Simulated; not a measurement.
# Ta5O: from a guess to a relaxed structure, part 2 of 3

The task: take a trial cell of Ta5O to zero force and stress.

DFT PBE, scalar-relativistic, plane waves, PAW. Earlier steps stand in the parts before.

## 4. Rough relaxation on the coarse mesh

The input, input.yaml:

```yaml
crystal:
  lattice:
    - [5.1878341, 0.0, 0.0]
    - [-2.59391705, 4.49279612, 0.0]
    - [0.0, 0.0, 4.26318518]
  atoms:
    - { symbol: Ta, position: [0.5, 0.0, 0.5] }
    - { symbol: Ta, position: [0.5, 0.5, 0.5] }
    - { symbol: Ta, position: [0.0, 0.5, 0.5] }
    - { symbol: Ta, position: [0.33333333, 0.66666667, 0.0] }
    - { symbol: Ta, position: [0.66666667, 0.33333333, 0.0] }
    - { symbol: O, position: [0.0, 0.0, 0.0] }
basis:
  ecutwfc: 420
kpoints:
  mp_grid: { grid: [6, 6, 4] }
hamiltonian:
  xc: pbe
scf:
  occupations: { method: gaussian, width: 0.1 }
  lower_state_search: "off"
output:
  forces: true
  stress: true
  eigenvalues: true
relax:
  adjacent_minimum: "off"
  f_tol: 0.04
  max_steps: 70
  cell: { stress_tol: 0.4 }
```

The run is started by

```bash
> dft run input.yaml --threads 1 --pin off --max-ram 2560MiB --backend cpu --events-out ev --progress --plain --runs-dir out
```

The log of the run:

```text
Warning: RAYON_NUM_THREADS=1 ignored (pool sized by the plan → 1); use --threads N
Engine: dft, x86_64-unknown-linux-gnu
Pseudopotentials: kind: paw
Pseudopotential: Ta, paw, valence charge 13, recommended cutoff 420 eV (normal), Ta.paw
Pseudopotential: O, paw, valence charge 6, recommended cutoff 420 eV (normal), O.paw
Functional definition: PBE
  parameter kappa = 0.804
  parameter beta = 0.06672455060314922
  exchange = pbe_x(kappa = kappa, mu = beta*pi^2/3)
  correlation = pbe_c(beta = beta)
Crystal: 6 atoms, lattice volume = 99.366 Å³
Basis set: ecut = 420 eV, 1929 PW (Γ), exchange–correlation on 72×72×60 points (8 copies of the dense FFT grid, shifted against one another)
Bands: 43, of which v1, the nominal top of the filled ones, is band 36 counted from 1 (35 counted from 0)
Symmetry: 24 space group operations
Space group: P6/mmm (ITA 191), of the structure as read, at distance tolerance 4.6e-5 Å
k-points: 21 of 144
Non-local potential: Ta, projectors of the file, l = 0: 3, l = 1: 2, l = 2: 2, l = 3: 1
Non-local potential: O, projectors of the file, l = 0: 2, l = 1: 2, l = 2: 1
PAW form: soft (Blöchl's): semilocal exchange-correlation on the pseudo side does not see the compensation charge
PAW one-centre angular grid: Ta, 590 points (default); XC on 64 Gauss nodes
PAW one-centre angular grid: O, 110 points (default); XC on 64 Gauss nodes
Initial density: superposition of atomic densities (neutral atoms: chi_scale 0, normalization atom), corrected by the library's trained network
Initial wavefunctions: pseudopotential atomic-orbital guess
Functional: x = pbe(κ = 0.804, μ = 0.2195149727645171), c = pbe(β = 0.06672455060314922)
SCF iter   1: F=—  HF=-50216.597736 eV  |F-HF|=—  |Δ(HF+E_count)|=         —  Δρ=2.43e-2  dr2=9.22e-1  ethr=1.77e-3  ⟨swp⟩=6.8  Hψ=3707  notcnv=0
preconditioner: auto → Kerker (q_TF=auto, 2.580 Å⁻¹)  [metal: Δε(μ)=0.055 eV  Ē_g=5.039 eV  σ=0.100 eV  W_gap=0.29  n_scr=26 (ndim 8)  ℏωp=20.7 eV  f_vac=0.002  D(μ)=3.63/eV (n_scr^D=26)]
SCF iter   2: F=—  HF=-50216.525286 eV  |F-HF|=—  |Δ(HF+E_count)|=   7.25e-2  Δρ=1.34e-2  dr2=3.14e-1  ethr=1.30e-3  ⟨swp⟩=1.2  Hψ=1080  notcnv=0  defer=1
SCF iter   3: F=—  HF=-50216.486573 eV  |F-HF|=—  |Δ(HF+E_count)|=   3.87e-2  Δρ=1.64e-3  dr2=2.79e-3  ethr=4.43e-4  ⟨swp⟩=2.0  Hψ=1069  notcnv=0  defer=1
SCF iter   4: F=—  HF=-50216.486512 eV  |F-HF|=—  |Δ(HF+E_count)|=   6.04e-5  Δρ=4.53e-4  dr2=5.31e-4  ethr=3.93e-6  ⟨swp⟩=2.0  Hψ=1310  notcnv=0  defer=12
SCF iter   5: F=—  HF=-50216.486448 eV  |F-HF|=—  |Δ(HF+E_count)|=   6.44e-5  Δρ=1.27e-4  dr2=2.17e-5  ethr=7.48e-7  ⟨swp⟩=2.0  Hψ=1110  notcnv=0  defer=12
SCF iter   6: F=—  HF=-50216.486485 eV  |F-HF|=—  |Δ(HF+E_count)|=   3.71e-5  Δρ=3.94e-5  dr2=1.57e-6  ethr=3.06e-8  ⟨swp⟩=2.0  Hψ=1215  notcnv=0  defer=23
SCF iter   7: F=-50216.486485 eV  HF=-50216.486485 eV  |F-HF|=9.74e-9  |Δ(HF+E_count)|=   8.27e-8  Δρ=6.23e-6  dr2=3.10e-8  ethr=1.41e-10  ⟨swp⟩=9.9  Hψ=4285  notcnv=0
SCF 1 converged in 7 iterations: F = -50216.486485 eV  dr2 = 3.10e-8
relax step   1: F+E_penalty+E_count = -50216.48648508 eV  Δ(F+E_penalty+E_count) = +0.000e0 eV  max|allowed force component| = 1.850e-17 eV/Å  Δτ_max = 0.0000 Å  P = +40.643 GPa  Ω = 99.366 Å³  (7 SCF iters, dr2 threshold 1.00e-7 eV, accepted)
Crystal: 6 atoms, lattice volume = 110.766 Å³
Basis set: ecut = 420 eV, 2181 PW (Γ), exchange–correlation on 72×72×60 points (8 copies of the dense FFT grid, shifted against one another)
Initial density: handed on by an earlier stage of this run
Initial wavefunctions: those handed on with the density
SCF iter   1: F=—  HF=-50219.110362 eV  |F-HF|=—  |Δ(HF+E_count)|=         —  Δρ=4.90e-2  dr2=5.18e0  ethr=3.10e-3  ⟨swp⟩=9.8  Hψ=3935  notcnv=0
preconditioner: auto → Kerker (q_TF=auto, 2.533 Å⁻¹)  [metal: Δε(μ)=0.053 eV  Ē_g=4.794 eV  σ=0.100 eV  W_gap=0.28  n_scr=26 (ndim 8)  ℏωp=19.6 eV  f_vac=0.003  D(μ)=5.25/eV (n_scr^D=46)]
SCF iter   2: F=—  HF=-50218.655979 eV  |F-HF|=—  |Δ(HF+E_count)|=   4.54e-1  Δρ=1.81e-2  dr2=1.16e0  ethr=3.10e-3  ⟨swp⟩=2.0  Hψ=1158  notcnv=0  defer=1
SCF iter   3: F=—  HF=-50218.500183 eV  |F-HF|=—  |Δ(HF+E_count)|=   1.56e-1  Δρ=7.41e-3  dr2=6.00e-2  ethr=1.63e-3  ⟨swp⟩=2.0  Hψ=956  notcnv=0  defer=4
SCF iter   4: F=—  HF=-50218.489222 eV  |F-HF|=—  |Δ(HF+E_count)|=   1.10e-2  Δρ=4.25e-3  dr2=5.56e-2  ethr=8.45e-5  ⟨swp⟩=2.0  Hψ=1493  notcnv=0  defer=28
SCF iter   5: F=—  HF=-50218.483480 eV  |F-HF|=—  |Δ(HF+E_count)|=   5.74e-3  Δρ=1.33e-3  dr2=2.10e-3  ethr=7.83e-5  ⟨swp⟩=1.2  Hψ=880  notcnv=0  defer=28
SCF iter   6: F=—  HF=-50218.483334 eV  |F-HF|=—  |Δ(HF+E_count)|=   1.46e-4  Δρ=4.49e-4  dr2=3.39e-4  ethr=2.96e-6  ⟨swp⟩=2.0  Hψ=1186  notcnv=0  defer=28
SCF iter   7: F=—  HF=-50218.483314 eV  |F-HF|=—  |Δ(HF+E_count)|=   1.98e-5  Δρ=7.82e-5  dr2=1.04e-5  ethr=4.77e-7  ⟨swp⟩=2.0  Hψ=1134  notcnv=0  defer=28
SCF iter   8: F=—  HF=-50218.483317 eV  |F-HF|=—  |Δ(HF+E_count)|=   2.85e-6  Δρ=2.60e-5  dr2=1.12e-6  ethr=1.47e-8  ⟨swp⟩=2.0  Hψ=1202  notcnv=0  defer=28
SCF iter   9: F=-50218.483317 eV  HF=-50218.483317 eV  |F-HF|=9.65e-9  |Δ(HF+E_count)|=   4.96e-8  Δρ=5.00e-6  dr2=3.18e-8  ethr=8.45e-10  ⟨swp⟩=11.4  Hψ=3659  notcnv=0
SCF 2 converged in 9 iterations: F = -50218.483317 eV  dr2 = 3.18e-8
relax step   2: F+E_penalty+E_count = -50218.48331680 eV  Δ(F+E_penalty+E_count) = -1.997e0 eV  max|allowed force component| = 7.401e-17 eV/Å  Δτ_max = 0.0000 Å  P = +15.256 GPa  Ω = 110.766 Å³  energy of the carried Pulay correction = -1.310e-2 eV  (9 SCF iters, dr2 threshold 6.00e-7 eV, accepted)
Crystal: 6 atoms, lattice volume = 118.826 Å³
Basis set: ecut = 420 eV, 2313 PW (Γ), exchange–correlation on 72×72×60 points (8 copies of the dense FFT grid, shifted against one another)
SCF iter   1: F=—  HF=-50219.223196 eV  |F-HF|=—  |Δ(HF+E_count)|=         —  Δρ=3.42e-2  dr2=2.66e0  ethr=3.10e-3  ⟨swp⟩=9.2  Hψ=3381  notcnv=0
preconditioner: auto → Kerker (q_TF=auto, 2.504 Å⁻¹)  [metal: Δε(μ)=0.062 eV  Ē_g=4.453 eV  σ=0.100 eV  W_gap=0.33  n_scr=26 (ndim 8)  ℏωp=19.0 eV  f_vac=0.003  D(μ)=5.02/eV (n_scr^D=46)]
SCF iter   2: F=—  HF=-50219.029927 eV  |F-HF|=—  |Δ(HF+E_count)|=   1.93e-1  Δρ=1.33e-2  dr2=5.86e-1  ethr=3.10e-3  ⟨swp⟩=1.7  Hψ=1092  notcnv=0
SCF iter   3: F=—  HF=-50218.965583 eV  |F-HF|=—  |Δ(HF+E_count)|=   6.43e-2  Δρ=4.53e-3  dr2=2.55e-2  ethr=8.25e-4  ⟨swp⟩=2.0  Hψ=923  notcnv=0  defer=3
SCF iter   4: F=—  HF=-50218.961407 eV  |F-HF|=—  |Δ(HF+E_count)|=   4.18e-3  Δρ=2.61e-3  dr2=2.00e-2  ethr=3.59e-5  ⟨swp⟩=2.0  Hψ=1339  notcnv=0  defer=16
SCF iter   5: F=—  HF=-50218.959611 eV  |F-HF|=—  |Δ(HF+E_count)|=   1.80e-3  Δρ=4.19e-4  dr2=6.31e-4  ethr=2.82e-5  ⟨swp⟩=1.0  Hψ=877  notcnv=0  defer=16
SCF iter   6: F=—  HF=-50218.959546 eV  |F-HF|=—  |Δ(HF+E_count)|=   6.47e-5  Δρ=1.68e-4  dr2=5.21e-5  ethr=8.88e-7  ⟨swp⟩=2.0  Hψ=1189  notcnv=0  defer=16
SCF iter   7: F=—  HF=-50218.959480 eV  |F-HF|=—  |Δ(HF+E_count)|=   6.65e-5  Δρ=5.46e-5  dr2=6.31e-6  ethr=7.34e-8  ⟨swp⟩=2.0  Hψ=1205  notcnv=0  defer=22
SCF iter   8: F=-50218.959481 eV  HF=-50218.959481 eV  |F-HF|=3.85e-8  |Δ(HF+E_count)|=   1.31e-6  Δρ=1.24e-5  dr2=3.04e-7  ethr=8.45e-10  ⟨swp⟩=9.8  Hψ=3936  notcnv=0
SCF 3 converged in 8 iterations: F = -50218.959481 eV  dr2 = 3.04e-7
relax step   3: F+E_penalty+E_count = -50218.95948123 eV  Δ(F+E_penalty+E_count) = -4.762e-1 eV  max|allowed force component| = 5.397e-17 eV/Å  Δτ_max = 0.0000 Å  P = +3.064 GPa  Ω = 118.826 Å³  energy of the carried Pulay correction = -2.158e-2 eV  (8 SCF iters, dr2 threshold 6.00e-7 eV, accepted)
[... 12 lines left out ...]
relax step   4: F+E_penalty+E_count = -50218.99251855 eV  Δ(F+E_penalty+E_count) = -3.304e-2 eV  max|allowed force component| = 2.776e-17 eV/Å  Δτ_max = 0.0000 Å  P = +0.265 GPa  Ω = 120.980 Å³  energy of the carried Pulay correction = -2.379e-2 eV  (7 SCF iters, dr2 threshold 6.00e-7 eV, accepted)
[... 13 lines left out ...]
relax step   5: F+E_penalty+E_count = -50218.99944917 eV  Δ(F+E_penalty+E_count) = -6.931e-3 eV  max|allowed force component| = 1.696e-17 eV/Å  Δτ_max = 0.0000 Å  P = +0.234 GPa  Ω = 120.736 Å³  energy of the carried Pulay correction = -2.366e-2 eV  (6 SCF iters, dr2 threshold 6.00e-7 eV, accepted)
[... 11 lines left out ...]
relax step   6: F+E_penalty+E_count = -50219.06210636 eV  Δ(F+E_penalty+E_count) = -6.266e-2 eV  max|allowed force component| = 5.551e-17 eV/Å  Δτ_max = 0.0000 Å  P = +0.808 GPa  Ω = 120.736 Å³  stress off target by 1.23e0 GPa  SCF on the basis re-selected at this cell (its energy is not comparable with the rows above)  (6 SCF iters)
[... 11 lines left out ...]
relax step   7: F+E_penalty+E_count = -50219.06448546 eV  Δ(F+E_penalty+E_count) = -2.379e-3 eV  max|allowed force component| = 7.401e-17 eV/Å  Δτ_max = 0.0000 Å  P = -0.010 GPa  Ω = 121.387 Å³  energy of the carried Pulay correction = -6.246e-4 eV  (6 SCF iters, dr2 threshold 6.00e-7 eV, accepted)
iter 1 solved again at ethr=1.06e-6 eV; its pass at ethr=3.10e-3 eV (dr2=7.54e-4 eV) is discarded
SCF iter   1: F=—  HF=-50219.065045 eV  |F-HF|=—  |Δ(HF+E_count)|=         —  Δρ=8.88e-5  dr2=6.06e-7  ethr=1.06e-6  ⟨swp⟩=3.0  Hψ=5710  notcnv=0
eigensolver tolerance schedule: the retry pair's looser diagonalisation over-reported the residual by 1243.00 of it (diagonalisation noise at 0.74 of the residual, at the tolerance the schedule requests for it); recorded, not acted on — ethr = c·dr2/N_el stays at c = 1.0e-1
preconditioner: auto → Kerker (q_TF=auto, 2.495 Å⁻¹)  [metal: Δε(μ)=0.029 eV  Ē_g=4.259 eV  σ=0.100 eV  W_gap=0.16  n_scr=26 (ndim 8)  ℏωp=18.8 eV  f_vac=0.000  D(μ)=5.88/eV (n_scr^D=58)]
SCF iter   2: F=—  HF=-50219.065070 eV  |F-HF|=—  |Δ(HF+E_count)|=   2.50e-5  Δρ=4.48e-5  dr2=1.37e-7  ethr=8.53e-10  ⟨swp⟩=3.0  Hψ=1704  notcnv=0
SCF iter   3: F=—  HF=-50219.065084 eV  |F-HF|=—  |Δ(HF+E_count)|=   1.42e-5  Δρ=4.60e-6  dr2=2.26e-8  ethr=1.92e-10  ⟨swp⟩=2.0  Hψ=1199  notcnv=0
SCF iter   4: F=—  HF=-50219.065084 eV  |F-HF|=—  |Δ(HF+E_count)|=   9.14e-8  Δρ=1.71e-6  dr2=5.91e-9  ethr=3.18e-11  ⟨swp⟩=2.0  Hψ=1036  notcnv=0
iter 5 did not close the SCF: its close was put off for the readings that it lacked (scf_convergence_deferred on its scf_iter line)
SCF iter   5: F=-50219.065084 eV  HF=-50219.065084 eV  |F-HF|=9.46e-11  |Δ(HF+E_count)|=   7.14e-9  Δρ=3.29e-7  dr2=1.90e-10  ethr=8.32e-12  ⟨swp⟩=2.0  Hψ=1109  notcnv=0
SCF iter   6: F=-50219.065084 eV  HF=-50219.065084 eV  |F-HF|=0.00e0  |Δ(HF+E_count)|=  9.46e-11  Δρ=9.22e-8  dr2=1.15e-11  ethr=1.00e-12  ⟨swp⟩=3.8  Hψ=2486  notcnv=0
SCF 8 converged in 6 iterations: F = -50219.065084 eV  dr2 = 1.15e-11
relax step   8: F+E_penalty+E_count = -50219.06508390 eV  Δ(F+E_penalty+E_count) = -5.984e-4 eV  max|allowed force component| = 7.401e-17 eV/Å  Δτ_max = 0.0000 Å  P = -0.007 GPa  Ω = 121.387 Å³  stress off target by 8.70e-2 GPa  SCF on the basis re-selected at this cell (its energy is not comparable with the rows above)  (6 SCF iters)
basis re-selected at this cell: Δ(F+E_penalty+E_count) = -5.984e-4 eV, ΔP = +0.003 GPa vs the last step (what re-selecting the basis moved, of the pressure what is left beyond the Pulay correction that the steps carried, after the strain that the cell walked since its last selection, with what the two solves' SCF thresholds leave and, on support functions, any second-order correction that the steps lacked; it is no measure of the basis error at this ecutwfc). This SCF's stress stands 8.70e-2 GPa from its target on what of the cell is left free (relax.cell.stress_tol is 4.00e-1 GPa) and its largest allowed force component is 7.40e-17 eV/Å (relax.f_tol is 4.00e-2 eV/Å): within both
SCF converged after 6 iterations
Free energy (F): -50219.065084 eV
Harris-Foulkes:  -50219.065084 eV  (|F-HF|=0.00e0)
Internal energy: -50219.035665 eV  (E = F + TS)
E sigma→0 (E₀):  -50219.050374 eV
Entropy (-TS):   -0.029419 eV (-4.903 meV/atom)
Fermi energy:    13.467730 eV
--- Per-component energies (eV) ---
  E_band       = -826.312663
  E_kinetic    = 1991.952668
  E_local      = -4374.956509  (includes V_loc(G=0)·N_el)
  E_nonlocal   = 127.487860
  E_hartree    = 1565.382872
  E_xc         = -1158.483183
  E_vxc        = -1104.251937  (∫ρ·V_xc dr)
  E_paw        = -42139.244753  (= ΣΔE_a)
  E_vpaw       = -597.313577  (= ΣTr[D̂ρ^β])
  E_aug_tail   = 0.002936  (compensation charges beyond the density's cutoff)
  E_ewald      = -6231.177557
  E_smearing   = -0.029419  (= −TS)
  E_closure    = -0.000000  (closes the sum)
  Σ components = -50219.065084   (vs F -50219.065084, Δ=0.00e0)
--- Forces (eV/Å), atoms counted from 1 ---
  atom   1  Ta     0.00000000     0.00000000     0.00000000
  atom   2  Ta    -0.00000000     0.00000000     0.00000000
  atom   3  Ta    -0.00000000    -0.00000000     0.00000000
  atom   4  Ta    -0.00000000    -0.00000000    -0.00000000
  atom   5  Ta     0.00000000     0.00000000     0.00000000
  atom   6  O     -0.00000000     0.00000000     0.00000000
  max |Σ_I F_I| component: 6.94e-18 eV/Å
--- Stress (GPa, compression-positive) ---
       -0.053639      -0.000000       0.000000
       -0.000000      -0.053639      -0.000000
        0.000000      -0.000000       0.087012
  P = ⅓ Tr σ = -0.0068 GPa (-0.068 kbar)
--- Band table (eV; the first three rows and the last of 21) ---
  k-point 0: bands = ["-54.1415", "-54.1066", "-53.7821", "-53.6479", "-53.6479", "-21.2520", "-21.1820", "-20.8458", "-20.8458", "-20.7518", "-20.7518", "-20.5973", "-20.4837", "-20.4837", "-20.1839", "-20.1839", "-19.9963", "-19.8303", "-19.5598", "-19.5598", "-2.6855", "6.4908", "9.5262", "10.8579", "10.8579", "11.1538", "11.1538", "11.1575", "11.4574", "11.5940", "11.5940", "11.9164", "11.9835", "11.9835", "12.8658", "13.4088", "13.4088", "14.9466", "15.4166", "15.4166", "16.4390", "16.4390", "16.4974"]
  k-point 1: bands = ["-54.1357", "-54.1066", "-53.7882", "-53.6479", "-53.6479", "-21.4018", "-21.0039", "-20.8439", "-20.8439", "-20.8215", "-20.8215", "-20.5027", "-20.5027", "-20.4281", "-20.0830", "-20.0830", "-20.0362", "-19.9963", "-19.5683", "-19.5683", "-2.6782", "7.0805", "9.6481", "9.7804", "10.5634", "10.5634", "10.6369", "10.6369", "10.7825", "12.0995", "12.0995", "12.3874", "12.3874", "12.6699", "13.7944", "13.7944", "14.2425", "14.9673", "14.9760", "14.9760", "15.1436", "17.1852", "17.1852"]
  k-point 2: bands = ["-54.1298", "-54.1067", "-53.7945", "-53.6479", "-53.6479", "-21.5114", "-20.9162", "-20.9162", "-20.7934", "-20.7934", "-20.6476", "-20.5255", "-20.5255", "-20.4200", "-20.2989", "-20.0019", "-20.0019", "-19.9963", "-19.5767", "-19.5767", "-2.6710", "7.8900", "8.8788", "10.1339", "10.2281", "10.2281", "10.3206", "10.3988", "10.3988", "12.4160", "12.4160", "13.0972", "13.4688", "13.5482", "13.5482", "13.6051", "13.7109", "13.7109", "14.4348", "14.4348", "16.1098", "16.1098", "17.1620"]
  k-point 20: bands = ["-54.1182", "-54.1182", "-53.7216", "-53.7216", "-53.6478", "-20.9726", "-20.9726", "-20.9365", "-20.7712", "-20.7712", "-20.6343", "-20.5008", "-20.4040", "-20.4040", "-20.1628", "-20.1628", "-20.0815", "-20.0815", "-20.0063", "-19.7650", "-2.6580", "9.7882", "9.7882", "10.2420", "10.2822", "10.2822", "11.0607", "11.0607", "11.8153", "12.1294", "12.2087", "12.5351", "12.5351", "12.7943", "12.7943", "13.5814", "13.5814", "13.7606", "14.6755", "14.6755", "14.8740", "15.4005", "15.4005"]
--- Relaxed structure (6 steps of the walk, 6 accepted, 2 SCFs on fresh bases) ---
  F+E_penalty+E_count = -50219.06508390 eV   max|allowed force component| = 7.401e-17 eV/Å   (the final SCF, on the basis selected at the relaxed cell)
  cell:  # Å, volume = 121.3869 Å³
    - [5.424782179976862, -1.2638669396146485e-35, 0.0]
    - [-2.712391089988431, 4.69799917785709, 0.0]
    - [0.0, 0.0, 4.76295607066969]
  atoms:
    - { symbol: Ta, position: [0.49999999999999994, 4.137862762892411e-35, 0.5] }
    - { symbol: Ta, position: [0.5, 0.5000000000000001, 0.5] }
    - { symbol: Ta, position: [8.326672684688674e-17, 0.5000000000000001, 0.5] }
    - { symbol: Ta, position: [0.3333333333333333, 0.6666666666666666, 0.0] }
    - { symbol: Ta, position: [0.6666666666666666, 0.3333333333333333, 0.0] }
    - { symbol: O, position: [4.3268852153865384e-35, 9.228327025155732e-36, 0.0] }
```

Wall time 2.2 min (1 thread of AMD EPYC (Zen 3), shared host); peak memory 0.44 GiB.

The steps of the relaxation:

```csv
step,E - E(step 1) (eV/cell),largest force component (eV/Å),pressure (GPa),volume (Å³)
1,0.0000,0.0000,40.64,99.37
2,-1.9968,0.0000,15.26,110.77
3,-2.4730,0.0000,3.06,118.83
4,-2.5060,0.0000,0.26,120.98
5,-2.5130,0.0000,0.23,120.74
6,-2.5756,0.0000,0.81,120.74
7,-2.5780,0.0000,-0.01,121.39
8,-2.5786,0.0000,-0.01,121.39
```

Step 1 is the start. Steps 6, 8 each repeat the geometry before them on a plane-wave basis chosen anew, so the energy can jump there without any move.

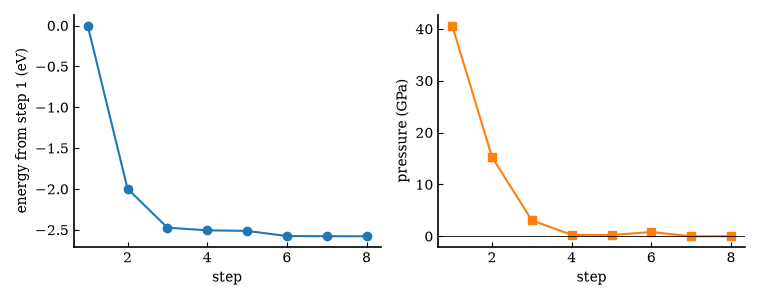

Energy and pressure along the relaxation.

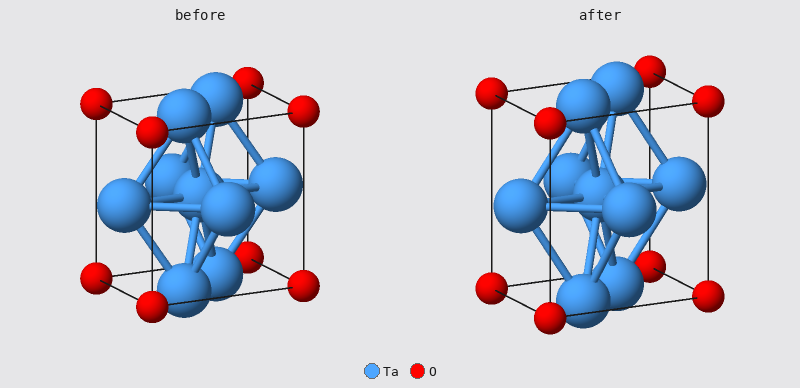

Before and after, at one scale.

|  | before | after | change |
| --- | --- | --- | --- |
| a (Å) | 5.188 | 5.425 | +4.6 % |
| b (Å) | 5.188 | 5.425 | +4.6 % |
| c (Å) | 4.263 | 4.763 | +11.7 % |
| volume (Å³/atom) | 16.56 | 20.23 | +22.2 % |
| shortest distance (Å) | 2.594 | 2.712 | +4.6 % |
| space group (0.01 Å) | P6/mmm | P6/mmm | same |

The run keeps the 24 symmetry operations of the start, so it could not have lowered the symmetry.

## 5. Spin check on a coarse mesh

The input, input.yaml:

```yaml
crystal:
  lattice:
    - [5.42478218, 0.0, 0.0]
    - [-2.71239109, 4.6979991779, 0.0]
    - [0.0, 0.0, 4.7629560707]
  atoms:
    - { symbol: Ta, position: [0.5, 0.0, 0.5], spin: 1.0 }
    - { symbol: Ta, position: [0.5, 0.5, 0.5], spin: 1.0 }
    - { symbol: Ta, position: [0.0, 0.5, 0.5], spin: 1.0 }
    - { symbol: Ta, position: [0.3333333333, 0.6666666667, 0.0], spin: 1.0 }
    - { symbol: Ta, position: [0.6666666667, 0.3333333333, 0.0], spin: 1.0 }
    - { symbol: O, position: [0.0, 0.0, 0.0] }
basis:
  ecutwfc: 420
kpoints:
  mp_grid: { grid: [6, 6, 4] }
hamiltonian:
  xc: pbe
scf:
  occupations: { method: gaussian, width: 0.1 }
  lower_state_search: "off"
output:
  forces: true
  stress: true
  eigenvalues: true
  populations: true
magnetization:
  spin_polarized: true
```

The run is started by

```bash
> dft run input.yaml --threads 1 --pin off --max-ram 2560MiB --backend cpu --events-out ev --progress --plain --runs-dir out
```

The log of the run, shortened:

```text
[...]
SCF converged after 22 iterations
Magnetization: -0.0000 μB (35.5000 up, 35.5000 down)
Absolute magnetization: 0.0000 μB (∫|ρ↑−ρ↓|, with the PAW one-centre terms)
Spin contamination: 0.0000 ħ² per cell (⟨S²⟩ above its minimum at these occupations)
[...]
       -0.000000      -0.000000       0.086964
  P = ⅓ Tr σ = -0.0068 GPa (-0.068 kbar)
--- Band table (eV; the first three rows and the last of 42) ---
[...]
--- Löwdin populations: 6 sites ---
  site symbol       q [e]    m [muB]
     0     Ta     12.9033     0.0000
     1     Ta     12.9033     0.0000
     2     Ta     12.9033     0.0000
     3     Ta     12.6542    -0.0000
     4     Ta     12.6542    -0.0000
     5      O      6.6319    -0.0000
  spilling = 0.004930 (of n_electrons = 71.000000)
```

It took 71 s on 1 thread of AMD EPYC (Zen 3), shared host; peak memory 0.49 GiB.

By site:

| atom | Löwdin electrons |
| --- | --- |
| Ta1 | 12.90 |
| Ta2 | 12.90 |
| Ta3 | 12.90 |
| Ta4 | 12.65 |
| Ta5 | 12.65 |
| O6 | 6.63 |

The Löwdin counts miss 0.35 of the 71 electrons, which the atomic orbitals do not span, so they are no charges.

The same cell is solved with trial moments on Ta. The largest site moment that stays is 0.00 μB and the cell's total 0.00 μB. The workflow keeps spin only above 0.25 μB on a site, so the next run goes without spin.

(Part 2 of 3 ends here.)
